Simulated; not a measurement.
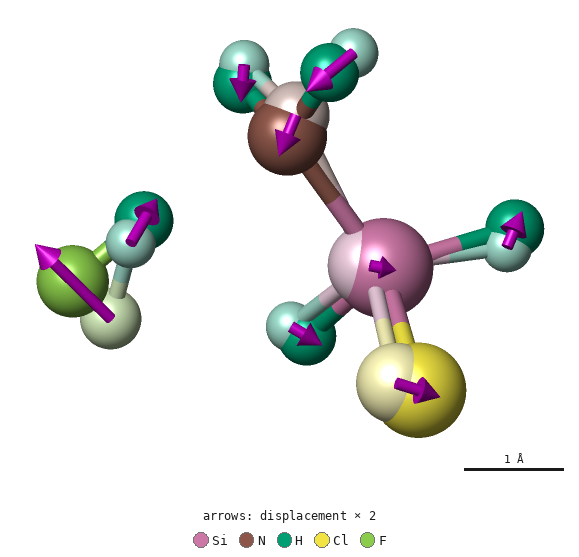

A relaxation of SiNH5ClF. The starting structure is drawn faded, the final one solid; purple arrows show the displacements, 2 times their true length. The two geometries are superimposed by the best rigid fit.

A ball-and-stick model, seen at a tilt.

The run was meant to prepare an end point of a later path (reaction) calculation, from a guessed geometry; whether the relaxed structure still is that end point isn't judged here.

Theory: RKS B3LYP/6-31G* in the program. (no spin polarisation; force threshold 0.03 eV/Å; at most 50 steps)

### Which element moves most?

Fluorine: up to 0.59 Å, against 0.34 Å for hydrogen.

### What happened in the run?

Over 6 accepted moves (7 points after the start) the energy falls by 0.228 eV. Largest force component: 1.1 eV/Å at the start, 0.025 eV/Å at the end. The line search rejected the trial step at point 3 of the run, counted from 0. The largest move after the best rigid fit is that of the F atom, 0.59 Å. By element the largest moves are F 0.59 Å, H 0.34 Å, Cl 0.25 Å, N 0.23 Å, Si 0.14 Å. Near-neighbour distances that change, for instance: N–Si 1.787 → 1.756 Å, F–H 0.935 → 0.956 Å, Cl–Si 2.074 → 2.068 Å, H–N 1.013 → 1.017 Å. Among the angles between lasting bonds that change: Cl–Si–H 102.0° → 105.7°, N–Si–H 110.1° → 107.0°, Cl–Si–H 114.1° → 111.2°.

Limits of the set-up: the start holds two separate molecules, 2.2 Å apart at their closest, whose relative position is a soft coordinate and is computed without a dispersion correction.

Cost: the B3LYP/6-31G* relaxation behind this (9 atoms in its input) needed 30 s on one thread of Arm Neoverse V2, with a peak memory of 0.15 GiB. The command was `dft run input.yaml --threads 1 --pin off --max-ram 2048MiB --backend cpu --events-out ev --progress --plain --runs-dir out`. The host was shared, and the program was a development build.
